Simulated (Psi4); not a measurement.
**B3LYP/6-31G(d) (Cartesian functions) run of BH3O3 (B(OH)3)**

Aim: the vertical ionisation energy of BH3O3 (B(OH)3) at B3LYP/6-31G* (Cartesian functions), from 2 runs. 

Program for the calculation: Psi4 1.11.

1 further run of the same task is left out (set aside as unsound or not needed).

## (1) The system as given

BH3O3: 7 atoms, total charge 0, spin state singlet. As SMILES, `OB(O)O`. Geometry: relaxed at GFN2-xTB. This is a higher conformer, about 20 kJ/mol above the lowest found by a separate search.

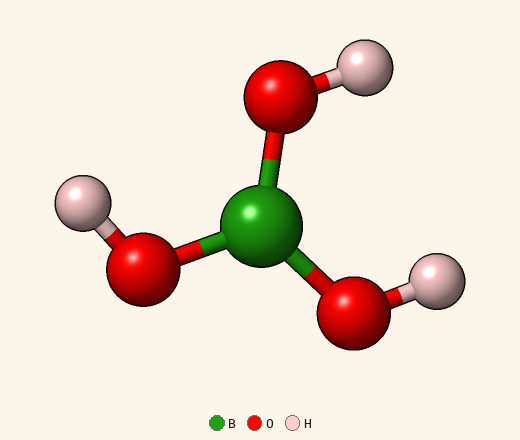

Viewed from a chosen angle; boron green, oxygen red, hydrogen pink.

## (2) A single-point energy at B3LYP/6-31G(d) (Cartesian functions)

File bh3o3.xyz:

```xyz
7
BH3O3
B      0.179410    -0.132540    -0.077360
O      1.490810    -0.199570    -0.389610
H      1.952260     0.628070    -0.259260
O     -0.320640     1.062710     0.374830
H     -1.250820     1.097850     0.589780
O     -0.562320    -1.258630    -0.232330
H     -1.488690    -1.197890    -0.006060
```

File calc.py:

```python
import psi4

psi4.set_memory('1600 MB')
psi4.set_num_threads(1)
psi4.core.set_output_file('output.dat', False)

with open('bh3o3.xyz') as f:
    atoms = ''.join(f.readlines()[2:])
molecule = psi4.geometry('0 1\n' + atoms + 'symmetry c1\nno_reorient\nno_com')

psi4.set_options({
    'basis': '6-31G*',
    'puream': False,
    'e_convergence': 1e-09,
    'd_convergence': 1e-08,
    'scf_type': 'pk',
    'dft_radial_points': 99,
    'dft_spherical_points': 590,
})

energy_value = psi4.energy('b3lyp')
print('E =', round(energy_value, 9))
```

The run is started by

```sh
$ python calc.py
```

output.dat:

```text
[...]
  Running in c1 symmetry.
[...]
  Nuclear repulsion =  116.751213015521472
[...]
  Multiplicity = 1
[...]
  Nalpha       = 16
  Nbeta        = 16
[...]
    Number of basis functions: 66
[...]
   @RKS iter   1:  -252.10590688244679   -2.03344e-01   1.50529e-02 ADIIS/DIIS
[...]
   @RKS iter  11:  -252.46556281283520   -1.98952e-13   1.14210e-09 DIIS
[...]
    Orbital Energies [Eh]
    ---------------------
    Doubly Occupied:
       1A    -19.154876     2A    -19.150777     3A    -19.141486
       4A     -6.801257     5A     -1.046719     6A     -1.004332
       7A     -0.999733     8A     -0.587697     9A     -0.557654
      10A     -0.492704    11A     -0.416306    12A     -0.400034
      13A     -0.355588    14A     -0.333355    15A     -0.316127
      16A     -0.306486
[...]
  @RKS Final Energy:  -252.46556281283520
   => Energetics <=
    Nuclear Repulsion Energy =            116.7512130155214720
    One-Electron Energy =                -578.2359161036731621
    Two-Electron Energy =                 234.1798775589377044
    DFT Exchange-Correlation Energy =     -25.1607372836211987
    Empirical Dispersion Energy =           0.0000000000000000
    VV10 Nonlocal Energy =                  0.0000000000000000
    Total Energy =                       -252.4655628128352021
[...]
 Multipole Moments:
 ------------------------------------------------------------------------------------
     Multipole            Electronic (a.u.)      Nuclear  (a.u.)        Total (a.u.)
 ------------------------------------------------------------------------------------
 L = 1.  Multiply by 2.5417464519 to convert [e a0] to [Debye]
 Dipole X            :        -10.3576165            9.3968521           -0.9607644
 Dipole Y            :          6.8465316           -6.2334317            0.6130999
 Dipole Z            :          4.2407465           -3.8535673            0.3871792
 Magnitude           :                                                    1.2036891
[...]
```

On the terminal:

```text
E = -252.465562813
```

It took 8.1 s on 1 thread of Intel Xeon 6975P-C (Granite Rapids), shared host; peak memory 0.93 GiB.

## (3) The doublet cation at the same level

File calc.inp:

```
memory 1.6 GB

molecule system {
  1 2
  B
  O 1 1.349727
  H 2 0.956512 1 113.21816
  O 1 1.372279 2 118.26391 3 -0.13511
  H 4 0.955339 1 117.45011 2 179.80955
  O 1 1.357298 2 117.60295 3 179.86161
  H 6 0.955536 1 116.745 2 179.88112
  symmetry c1
  no_reorient
  no_com
}

set {
  basis 6-31G*
  reference uks
  puream false
  e_convergence 1e-09
  d_convergence 1e-08
  scf_type pk
  dft_radial_points 99
  dft_spherical_points 590
  maxiter 200
}

e_tot, wfn = energy('b3lyp', return_wfn=True)
oeprop(wfn, 'WIBERG_LOWDIN_INDICES', 'DIPOLE', 'LOWDIN_CHARGES', title='B3LYP')
```

The run is started by

```sh
$ psi4 calc.inp calc.out -n 1
```

calc.out:

```text
[...]
  Running in c1 symmetry.
[...]
  Nuclear repulsion =  116.751202628786842
[...]
  Multiplicity = 2
[...]
  Nalpha       = 16
  Nbeta        = 15
[...]
    Number of basis functions: 66
[...]
   @UKS iter   1:  -251.82873391207781    7.38289e-02   1.13134e-02 ADIIS/DIIS
[...]
   @UKS iter  21:  -252.04561338650470   -7.10543e-13   5.66667e-09 DIIS
[...]
   @S^2 Observed:                7.593051931E-01
[...]
    Orbital Energies [Eh]
    ---------------------
    Alpha Occupied:
       1A    -19.544888     2A    -19.463319     3A    -19.437285
       4A     -7.105753     5A     -1.396956     6A     -1.324686
       7A     -1.286776     8A     -0.911839     9A     -0.836497
      10A     -0.809468    11A     -0.751097    12A     -0.712347
      13A     -0.688100    14A     -0.656472    15A     -0.610271
      16A     -0.607794
    Alpha Virtual:
      17A     -0.190195    18A     -0.181574    19A     -0.143544
      20A     -0.103911    21A     -0.045725    22A      0.061371
      23A      0.090819    24A      0.162392    25A      0.261703
[...]
  @UKS Final Energy:  -252.04561338650470
   => Energetics <=
    Nuclear Repulsion Energy =            116.7512026287868423
    One-Electron Energy =                -568.4073443215679617
    Two-Electron Energy =                 224.4328546416423080
    DFT Exchange-Correlation Energy =     -24.8223263353658652
    Empirical Dispersion Energy =           0.0000000000000000
    VV10 Nonlocal Energy =                  0.0000000000000000
    Total Energy =                       -252.0456133865046979
[...]
 Multipole Moments:
 ------------------------------------------------------------------------------------
     Multipole            Electronic (a.u.)      Nuclear  (a.u.)        Total (a.u.)
 ------------------------------------------------------------------------------------
 L = 1.  Multiply by 2.5417464519 to convert [e a0] to [Debye]
 Dipole X            :          0.0002737           -0.0009714           -0.0006977
 Dipole Y            :          0.2850039           -0.8005053           -0.5155014
 Dipole Z            :          0.7906344           -1.3605536           -0.5699192
 Magnitude           :                                                    0.7684725
[...]
```

It took 19 s on 1 thread of Intel Xeon 6975P-C (Granite Rapids), shared host; peak memory 0.94 GiB.

## (4) Results

At B3LYP/6-31G* (Cartesian functions):

| quantity | value |
| --- | --- |
| singlet BH3O3: total energy | -252.46556 Eh |
| singlet BH3O3: dipole moment | 3.06 D |
| singlet BH3O3: HOMO energy | -8.34 eV |
| singlet BH3O3: LUMO energy | 1.11 eV |
| singlet BH3O3: HOMO–LUMO gap | 9.45 eV |
| doublet cation: total energy | -252.04561 Eh |
| doublet cation: HOMO energy (highest over α and β) | -15.41 eV |
| doublet cation: LUMO energy (lowest over α and β) | -14.47 eV |
| doublet cation: ⟨S²⟩ | 0.759 |
| vertical ionisation energy (to the doublet cation) | 11.427 eV |

Removing an electron at fixed nuclei costs 11.43 eV (264 kcal/mol). −ε(HOMO) before ionisation, 8.34 eV, is 3.09 eV below this ionisation energy.
